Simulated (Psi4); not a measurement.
**USCAN/def2-TZVPP (density fitting, sweep point 4) run of SiNH4O (SMILES [NH][SiH2]O)**

Aim: the vertical ionisation energy of SiNH4O at USCAN/def2-TZVPP (density fitting, sweep point 4), from 2 runs. 

Program for the calculation: Psi4 1.11.

## 1. The structure to begin with

SiNH4O has 7 atoms, charge 0, and is taken as a doublet. As SMILES, `[NH][SiH2]O`. The coordinates come from a PBE0-D4/def2-TZVP relaxation. This is one conformer, not always the lowest.

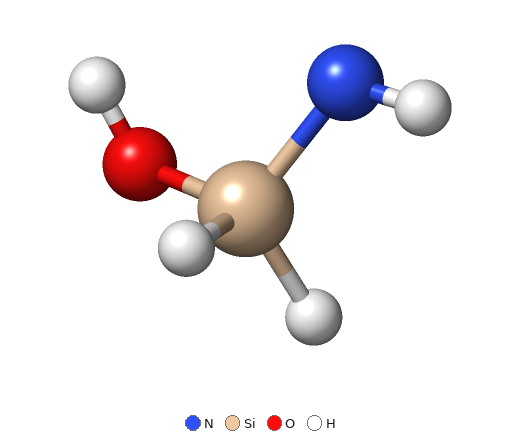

Viewed from a chosen angle; nitrogen blue, silicon light orange, oxygen red, hydrogen white.

## 2. A single-point energy at USCAN/def2-TZVPP (density fitting, sweep point 4)

File calc.in:

```
memory 1.6 GB

molecule system {
  0 2
  N     -1.219700    -0.362600     0.666700
  Si     0.116600     0.212100    -0.290000
  O      1.398500    -0.795100    -0.146900
  H     -2.101000     0.125500     0.496300
  H     -0.184300     0.263000    -1.742100
  H      0.414600     1.577200     0.236200
  H      1.636600    -1.088000     0.734200
  units angstrom
  symmetry c1
}

set basis def2-TZVPP
set reference uks
set puream true
set scf_type df
set dft_radial_points 99
set dft_spherical_points 590
set maxiter 150

e = energy("scan")
```

Started as:

```sh
psi4 -n 1 calc.in calc.out
```

calc.out:

```text
[...]
  Running in c1 symmetry.
[...]
  Nuclear repulsion =  110.722823444241286
[...]
  Multiplicity = 2
[...]
  Nalpha       = 17
  Nbeta        = 16
[...]
    Number of basis functions: 160
[...]
   @DF-UKS iter   1:  -421.45277015329373   -1.67845e-01   6.62130e-03 ADIIS/DIIS
[...]
   @DF-UKS iter  10:  -421.90758384633182   -1.62905e-07   9.88060e-07 DIIS
[...]
   @S^2 Observed:                7.557770899E-01
[...]
    Orbital Energies [Eh]
    ---------------------
    Alpha Occupied:
       1A    -65.855006     2A    -18.952317     3A    -14.183555
       4A     -5.218797     5A     -3.561513     6A     -3.561218
       7A     -3.560493     8A     -0.978207     9A     -0.812923
      10A     -0.533620    11A     -0.452560    12A     -0.400935
      13A     -0.365524    14A     -0.333182    15A     -0.302395
      16A     -0.276578    17A     -0.272938
    Alpha Virtual:
      18A      0.007738    19A      0.022358    20A      0.060665
      21A      0.084858    22A      0.094051    23A      0.105106
      24A      0.166173    25A      0.210699    26A      0.232412
[...]
  @DF-UKS Final Energy:  -421.90758384633182
   => Energetics <=
    Nuclear Repulsion Energy =            110.7228234442412855
    One-Electron Energy =                -802.0952586200403402
    Two-Electron Energy =                 307.4152690448826775
    DFT Exchange-Correlation Energy =     -37.9504177154154476
    Empirical Dispersion Energy =           0.0000000000000000
    VV10 Nonlocal Energy =                  0.0000000000000000
    Total Energy =                       -421.9075838463318178
[...]
 Multipole Moments:
 ------------------------------------------------------------------------------------
     Multipole            Electronic (a.u.)      Nuclear  (a.u.)        Total (a.u.)
 ------------------------------------------------------------------------------------
 L = 1.  Multiply by 2.5417464519 to convert [e a0] to [Debye]
 Dipole X            :          0.5138062           -0.7127236           -0.1989174
 Dipole Y            :         -1.1595050            1.4926884            0.3331835
 Dipole Z            :          0.3611150           -0.1816584            0.1794566
 Magnitude           :                                                    0.4275325
[...]
```

Wall time 89 s (1 thread of Intel Xeon Platinum 8488C (Sapphire Rapids), shared host); peak memory 1.2 GiB.

## 3. The singlet cation at the same level

File input.dat:

```
memory 1600 MB

molecule geom {
  1 1
  N     -1.219700    -0.362600     0.666700
  Si     0.116600     0.212100    -0.290000
  O      1.398500    -0.795100    -0.146900
  H     -2.101000     0.125500     0.496300
  H     -0.184300     0.263000    -1.742100
  H      0.414600     1.577200     0.236200
  H      1.636600    -1.088000     0.734200
  symmetry c1
}

set globals {
  basis                def2-TZVPP
  puream               true
  scf_type             df
  dft_radial_points    99
  dft_spherical_points 590
}

energy("scan")
```

Started as:

```sh
psi4 -n 1 input.dat output.dat
```

output.dat:

```text
[...]
  Running in c1 symmetry.
[...]
  Nuclear repulsion =  110.722823444241286
[...]
  Multiplicity = 1
[...]
  Nalpha       = 16
  Nbeta        = 16
[...]
    Number of basis functions: 160
[...]
   @DF-RKS iter   1:  -421.21824187779418    6.66828e-02   5.51671e-03 ADIIS/DIIS
[...]
   @DF-RKS iter  17:  -421.50237890715528   -6.50724e-08   4.72754e-07 DIIS
[...]
    Orbital Energies [Eh]
    ---------------------
    Doubly Occupied:
       1A    -66.119987     2A    -19.188384     3A    -14.498232
       4A     -5.485173     5A     -3.828244     6A     -3.827512
       7A     -3.826623     8A     -1.207006     9A     -1.075814
      10A     -0.778861    11A     -0.707617    12A     -0.662700
      13A     -0.612153    14A     -0.562021    15A     -0.545643
      16A     -0.527863
[...]
  @DF-RKS Final Energy:  -421.50237890715528
   => Energetics <=
    Nuclear Repulsion Energy =            110.7228234442412855
    One-Electron Energy =                -793.4434510078052654
    Two-Electron Energy =                 298.7793441038460287
    DFT Exchange-Correlation Energy =     -37.5610954474373386
    Empirical Dispersion Energy =           0.0000000000000000
    VV10 Nonlocal Energy =                  0.0000000000000000
    Total Energy =                       -421.5023789071552756
[...]
 Multipole Moments:
 ------------------------------------------------------------------------------------
     Multipole            Electronic (a.u.)      Nuclear  (a.u.)        Total (a.u.)
 ------------------------------------------------------------------------------------
 L = 1.  Multiply by 2.5417464519 to convert [e a0] to [Debye]
 Dipole X            :         -0.1836086           -0.7127236           -0.8963322
 Dipole Y            :         -0.5459703            1.4926884            0.9467182
 Dipole Z            :          0.3538915           -0.1816584            0.1722331
 Magnitude           :                                                    1.3150479
[...]
```

Wall time 71 s (1 thread of Intel Xeon Platinum 8488C (Sapphire Rapids), shared host); peak memory 1.2 GiB.

## 4. What came out

Level: USCAN/def2-TZVPP (density fitting, sweep point 4).

| quantity | value |
| --- | --- |
| doublet SiNH4O: total energy | -421.90758 Eh |
| doublet SiNH4O: dipole moment | 1.09 D |
| doublet SiNH4O: HOMO energy (highest over α and β) | -6.96 eV |
| doublet SiNH4O: LUMO energy (lowest over α and β) | -4.26 eV |
| doublet SiNH4O: ⟨S²⟩ | 0.756 |
| singlet cation: total energy | -421.50238 Eh |
| singlet cation: HOMO energy | -14.36 eV |
| singlet cation: LUMO energy | -13.89 eV |
| singlet cation: HOMO–LUMO gap | 0.47 eV |
| vertical ionisation energy (to the singlet cation) | 11.026 eV |

In words: The vertical ionisation energy comes to 11.03 eV (1064 kJ/mol). Only the singlet of the ionised species was computed; a triplet could lie lower.
